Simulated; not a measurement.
**CBClF (charge +1): density, localisation and related maps**

```csv
atom,x (Å),y (Å),z (Å)
F,-1.5235,-0.0016,1.3355
B,0.8599,-0.7548,-1.4749
C,0.4006,0.3888,-0.5187
Cl,0.0327,0.4322,0.9441
```

Geometry: PBE0-D4/def2-TZVP.

Method: RKS PBE0-D4/def2-TZVPP.

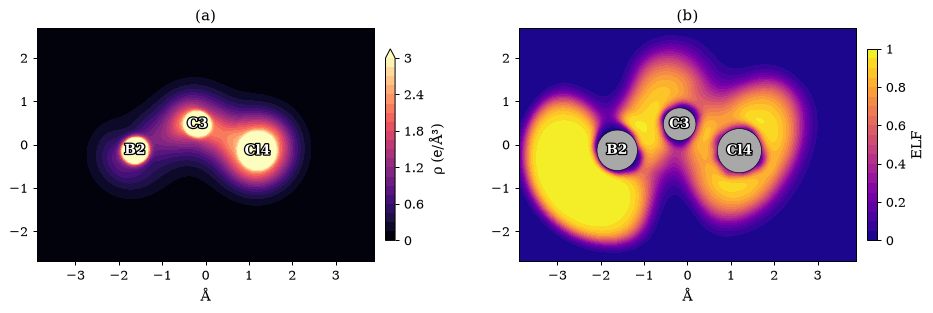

Figure 1. (a) total electron density; (b) ELF on the plane of atoms B2, C3 and Cl4. Grey discs cover the atomic cores in the ELF map.

Interpret the plot.

- The plane passes through B, C and Cl nuclei.
- C–Cl (1.51 Å): ρ is about 2.2 e/Å³ halfway; the ELF peaks at about 0.85 between the atoms, as expected for localised, covalent bonding.
- C–B (1.56 Å): ρ at the midpoint is about 1.3 e/Å³; the ELF peaks at about 0.95 between the atoms; localised, covalent bonding.
- The ELF also peaks beside Cl4 and B2, away from the bonds: lone-pair regions.

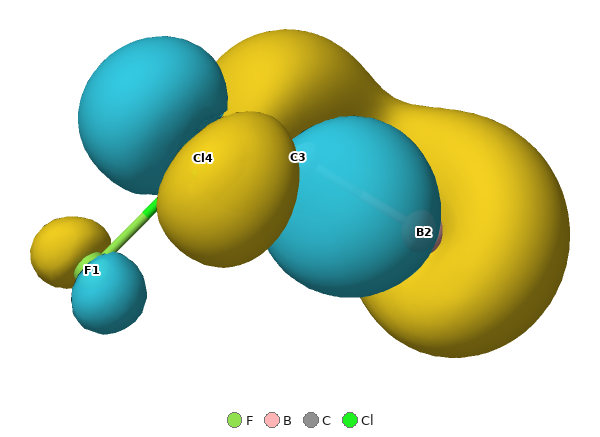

Figure 2. The LUMO at ±0.1 Å⁻³ᐟ² (yellow and cyan are the two phases), seen at a tilt.

What is the character of this orbital?

It lies mainly on B2 (about 45 %), C3 (about 35 %) and Cl4 (about 20 %). Its energy is −11.72 eV.

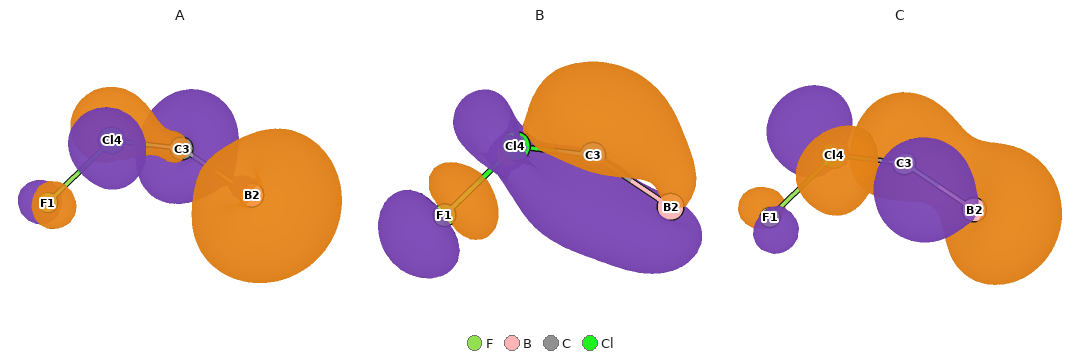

Figure 3. Three frontier orbitals at ±0.1 Å⁻³ᐟ² (orange and purple are the two phases), in no order.

Which picture is the HOMO−1, the HOMO and the LUMO?

B is the HOMO−1 (−15.85 eV). Its weight (Hirshfeld) is mainly on C3 (about 40 %), F1 (about 25 %), Cl4 (about 20 %) and B2 (about 15 %). A is the HOMO (−14.51 eV). It lies mainly on B2 (about 65 %), C3 (about 20 %) and Cl4 (about 10 %). C is the LUMO (−11.72 eV). It lies mainly on B2 (about 45 %), C3 (about 35 %) and Cl4 (about 20 %).

What is the HOMO–LUMO gap?

2.79 eV between the orbital energies.

Timing: the PBE0-D4/def2-TZVPP run behind this (4 atoms in its input) needed 0.55 s of wall time on 2 threads of AMD EPYC 9R45. Launch command: `dft run in.yaml --threads 2 --pin off --events-out ev --progress --plain --max-ram 4352MiB`. The host was shared, and the program was a development build.
